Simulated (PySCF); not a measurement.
Run report: C$_{3}$H$_{8}$BNO$_{3}$, NMR shielding calculation

- system: C$_{3}$H$_{8}$BNO$_{3}$, SMILES CC(=O)NCB(O)O
- method: GIAO PBE0/pcSseg-1 NMR shielding, non-relativistic, IEF-PCM acetone (PySCF 2.14.0)

The geometry comes from this level: GFN2-xTB. Figures and captions count atoms from 1; the log counts them from 0 in places.

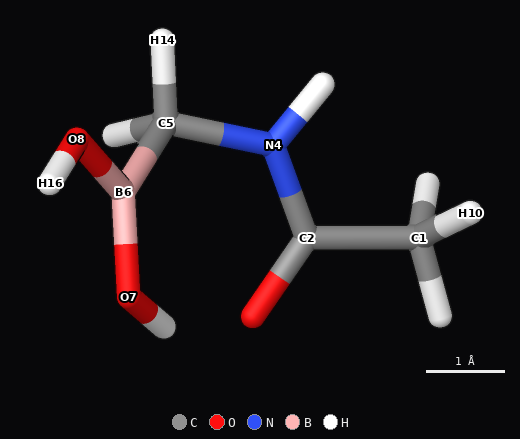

Fig. 1: The input geometry (stick view, seen at a tilt; atoms are numbered from 1 in the order of the input).

Summary:

```json
{"quantity": "outcome", "value": "converged"}
{"quantity": "total energy", "value": "−424.053394 hartree"}
{"quantity": "HOMO", "value": "−7.23 eV"}
{"quantity": "LUMO", "value": "0.64 eV"}
{"quantity": "dipole moment", "value": "4.53 D"}
{"quantity": "isotropic shielding, C", "value": "8.6 to 162.0 ppm"}
{"quantity": "isotropic shielding, O", "value": "−16.0 to 222.3 ppm"}
{"quantity": "isotropic shielding, N", "value": "137.5 ppm"}
{"quantity": "isotropic shielding, B", "value": "73.3 ppm"}
{"quantity": "isotropic shielding, H", "value": "22.8 to 30.1 ppm"}
{"quantity": "hardware", "value": "1 CPU thread, shared host"}
{"quantity": "wall time", "value": "31 s"}
{"quantity": "peak memory", "value": "0.88 GiB"}
```

The input:
```
{"job": {"kind": "nmr", "xc": "PBE0", "basis": "pcSseg-1", "solvent": "acetone", "pop": false}, "charge": 0, "multiplicity": 1}
C     -2.615545     0.007048    -0.380890
C     -1.123466    -0.211240    -0.525062
O     -0.569597    -0.266163    -1.612952
N     -0.475216    -0.335542     0.642535
C      0.947805    -0.647229     0.778300
B      1.967458     0.405014     0.079299
O      1.850872     0.810206    -1.193164
O      2.997380     0.836320     0.842237
H     -3.073465    -0.841093     0.123695
H     -2.808052     0.906915     0.199222
H     -3.056171     0.115407    -1.367371
H     -1.009924    -0.276660     1.493488
H      1.124430    -1.636038     0.336773
H      1.163839    -0.725518     1.841923
H      1.072751     0.445247    -1.649865
H      3.599303     1.422270     0.380422
```

The first line tells a small driver script what to run in PySCF; the rest is the geometry in Å.

Run as:
```bash
OMP_NUM_THREADS=1 python <driver script> task.json out
```

Output:
```
coarse grid: 13624 points
cycle   1  E = -423.7600681961  dE =  1.246e+00  |g| = 1.108e+00  |ddm| = 3.447e+00
cycle   2  E = -423.4313617784  dE =  3.287e-01  |g| = 1.741e+00  |ddm| = 1.931e+00
cycle   3  E = -423.9678263446  dE = -5.365e-01  |g| = 2.570e-01  |ddm| = 1.369e+00
cycle   4  E = -423.9799953381  dE = -1.217e-02  |g| = 6.814e-02  |ddm| = 2.031e-01
cycle   5  E = -423.9807230858  dE = -7.277e-04  |g| = 2.024e-02  |ddm| = 4.902e-02
cycle   6  E = -423.9808124937  dE = -8.941e-05  |g| = 3.674e-03  |ddm| = 1.617e-02
cycle   7  E = -423.9808149458  dE = -2.452e-06  |g| = 1.266e-03  |ddm| = 2.703e-03
final grid: 132424 points
cycle   8  E = -424.0533600193  dE = -4.160e-05  |g| = 1.318e-02  |ddm| = 2.720e-02
cycle   9  E = -424.0533025659  dE =  5.745e-05  |g| = 2.212e-02  |ddm| = 2.302e-02
cycle  10  E = -424.0533925948  dE = -9.003e-05  |g| = 2.232e-03  |ddm| = 1.507e-02
cycle  11  E = -424.0533935656  dE = -9.708e-07  |g| = 3.182e-04  |ddm| = 1.539e-03
cycle  12  E = -424.0533935784  dE = -1.285e-08  |g| = 1.607e-04  |ddm| = 2.671e-04
cycle  13  E = -424.0533935834  dE = -4.983e-09  |g| = 2.937e-05  |ddm| = 1.185e-04
cycle  14  E = -424.0533935835  dE = -1.354e-10  |g| = 1.349e-05  |ddm| = 2.435e-05
```

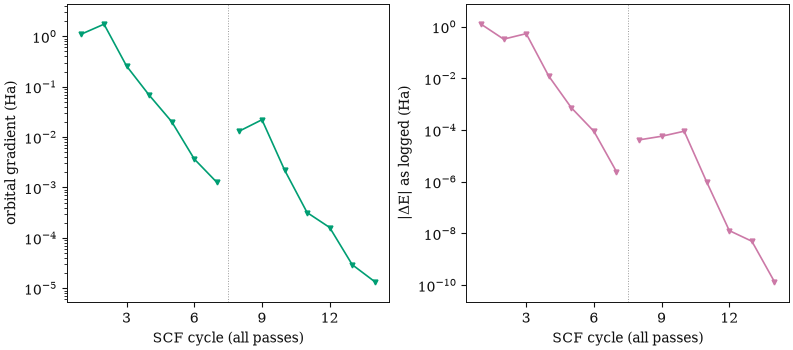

Fig. 2: Convergence of the self-consistent field: orbital gradient and size of the energy change against the SCF cycle. The dotted line marks the change from a coarse to the final integration grid. The first 7 cycles use a coarse grid, the final grid takes over at cycle 8, and the field converges after 14 cycles in all.

```
converged SCF energy = -424.0533935835

GIAO shielding tensors (ppm)
atom      isotropic    diamagn.    paramagn.     s11        s22        s33       span
  0 C      161.999     249.526     -87.527    134.660    154.938    196.399     61.739
  1 C        8.636     249.168    -240.533    -65.039     -6.193     97.139    162.178
  2 O      -16.008     406.321    -422.330   -258.675   -109.269    319.919    578.594
  3 N      137.454     330.980    -193.526     31.111    162.607    218.644    187.534
  4 C      153.713     251.119     -97.406    129.111    150.320    181.708     52.596
  5 B       73.324     194.332    -121.008     59.017     69.724     91.232     32.215
  6 O      189.531     393.149    -203.618     80.174    231.270    257.149    176.975
  7 O      222.282     385.516    -163.234    125.068    267.525    274.253    149.185
  8 H       29.354      28.211       1.143     25.481     28.418     34.163      8.682
  9 H       29.387      29.208       0.179     25.609     28.559     33.993      8.384
 10 H       30.051      28.155       1.895     26.012     28.535     35.605      9.593
 11 H       26.157      35.671      -9.514     19.205     28.750     30.516     11.311
 12 H       28.540      31.082      -2.542     24.169     27.810     33.641      9.472
 13 H       29.053      31.318      -2.264     24.295     28.819     34.046      9.750
 14 H       22.805      33.352     -10.546     12.331     19.944     36.141     23.810
 15 H       27.188      29.062      -1.874     20.991     22.672     37.901     16.910
```

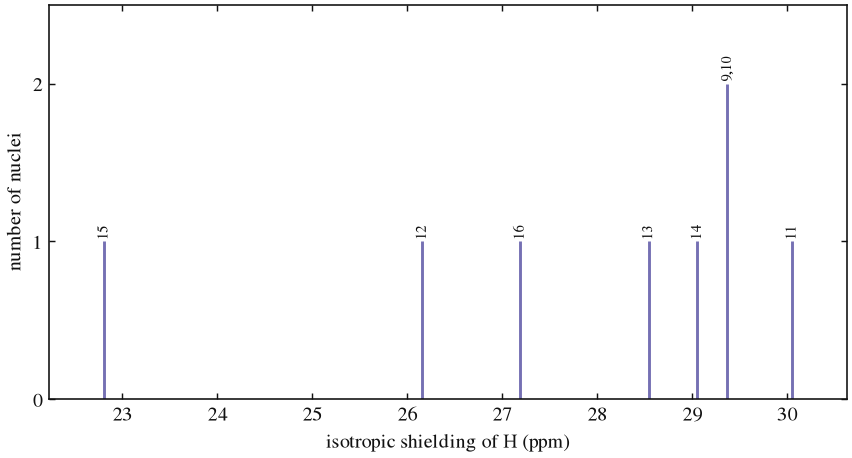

Fig. 3: Isotropic shieldings of the hydrogen nuclei in this fixed geometry, labelled by atom number; shielding grows to the right, so chemical shift grows to the left. The least shielded is H15 (22.8 ppm), the most shielded H11 (30.1 ppm).

Hardware: one thread of Intel Xeon Platinum 8488C. The machine was shared with other jobs.
